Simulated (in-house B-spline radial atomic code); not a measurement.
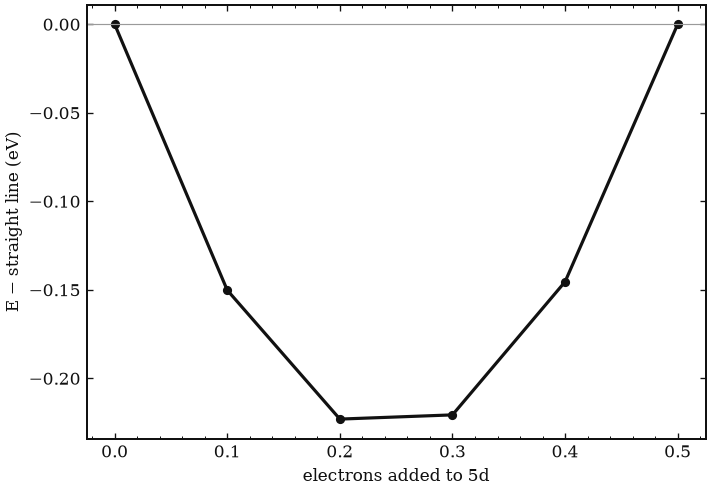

Computed with an in-house B-spline radial code: scalar-relativistic (spin-free one-electron X2C) B3LYP, spin-polarised, spherical fractional occupations, Fermi nucleus, basis-set limit. The occupation of the 5d shell is varied from Os ([Xe] 4f14 5d6 6s2 (high spin)) to Os with charge -0.5 ([Xe] 4f14 5d6.5 6s2 (5d: 5 up, 1.5 down)), with spherical fractional occupations. The plot shows the total energy less the straight line between the end points.

Question: Is the energy convex or concave in the occupation, and by how much?

Answer: The curve is convex (below the straight line), with the largest deviation among the points computed, −0.22 eV, at 0.2. Convexity is the mark of the delocalisation error, which puts fractional charges too low; for p, d and f shells the spherical spreading of the fraction adds to it. One end point is itself fractional, so the deviation from the line between whole numbers would be larger. Exact exchange at spherical fractional occupations leaves self-interaction in partly filled shells, which adds to the curvature.

Time and hardware: 6 timed runs behind this took 0.42 to 0.54 s of wall time each (median 0.45 s), on one thread (processor not recorded).
